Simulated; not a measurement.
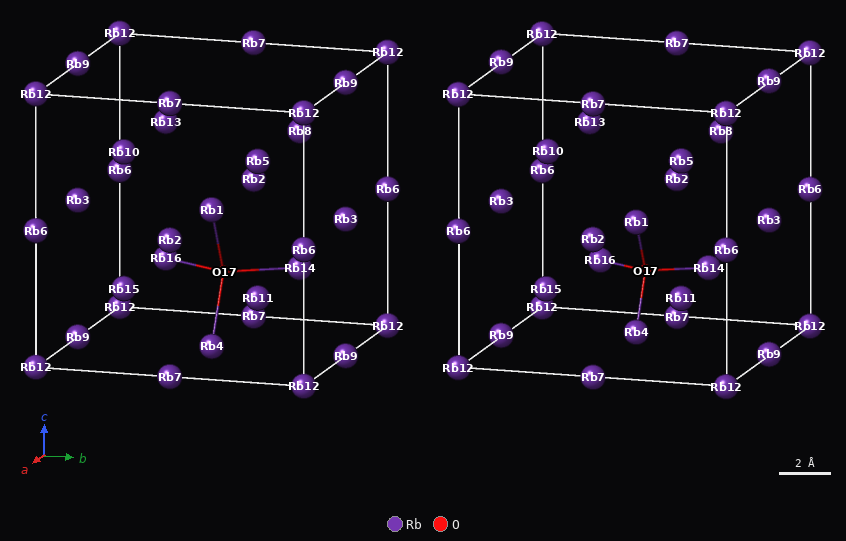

Two geometries of a defect cell of composition Rb$_{16}$O, drawn at one scale. One is the start of a relaxation, the other its converged end. A ball-and-stick model of the cell of the calculation (origin shifted), seen slightly off an axis.

The calculation used DFT r2SCAN, scalar-relativistic, plane waves, PAW. Set-up: plane-wave cutoff 500 eV; k-point mesh 1 × 1 × 1; occupations fermi dirac; smearing width 0.1 eV; no spin polarisation; atoms relaxed in a fixed cell; force threshold 0.08 eV/Å; at most 25 steps.

Question: Which of the two is the end point?

Answer: The right one is the relaxed one. It is an interstitial O in bcc Rb. The run prepares the start of a later molecular dynamics calculation, from a guessed geometry. The energy falls by 1.411 eV per cell of the calculation in 4 geometry steps. The largest force component goes from 0.83 to 0.013 eV/Å. The atom that moves furthest is Rb1 (0.58 Å along [−1 0 −3]). By element the largest moves are Rb 0.58 Å, O 0.07 Å. The cell doesn't change. Among the contacts that change: Rb1–O17 3.194 → 2.562 Å, Rb16–O17 3.146 → 2.562 Å, Rb4–O17 3.088 → 2.563 Å, Rb14–O17 3.074 → 2.562 Å. Bond angles that change, for instance: Rb14–O17–Rb16 128.0° → 123.6°, Rb1–O17–Rb16 99.6° → 103.1°, Rb1–O17–Rb4 125.7° → 122.8°.

Timing: the r2SCAN relaxation behind this (17 atoms in its input) took 81 s on 4 threads of Intel Xeon 6975P-C (Granite Rapids), with a peak memory of 3.9 GiB. The command was `dft run input.yaml --threads 4 --pin off --max-ram 10240MiB --backend cpu --events-out ev --progress --plain --runs-dir out`. The host was shared, so the time is rough. The program was a development build.
